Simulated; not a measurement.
# CuF seen along its three axes

CuF, orthorhombic, space group Pmma (No. 51), a = 5.242 Å, b = 3.221 Å and c = 2.746 Å. This is the relaxed structure, by r²SCAN.

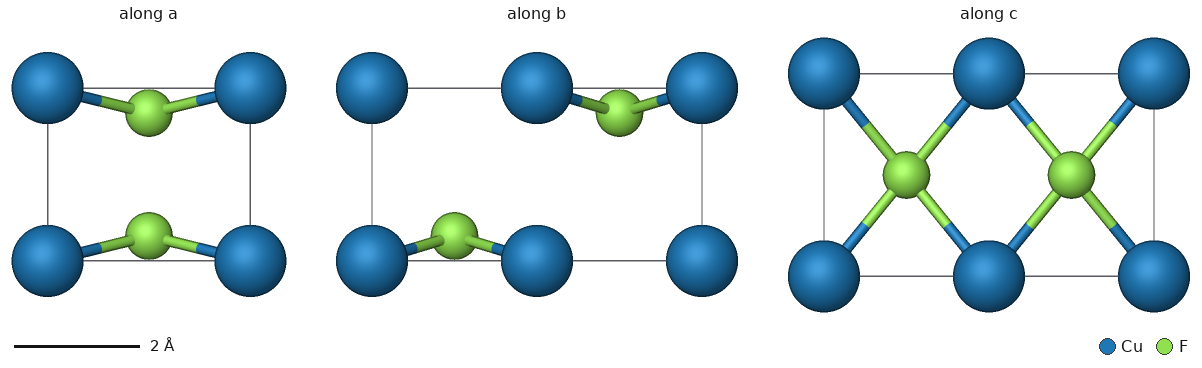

All three outlines are rectangles: b and c (3.22 by 2.75 Å) down a, a and c (5.24 by 2.75 Å) down b and a and b (5.24 by 3.22 Å) down c.

Atoms that lie behind one another merge in such a view: the 14 balls drawn show at 6 places down a, 8 places down b and 8 places down c.

This arrangement was built for the calculation; it isn't taken from a measured crystal.

Cost of the run (cell relaxation, r2SCAN, CuF, 4 atoms, k-mesh 8×12×14, cutoff 500 eV): 60 s of wall time on 4 threads of Arm Neoverse V1, shared host.
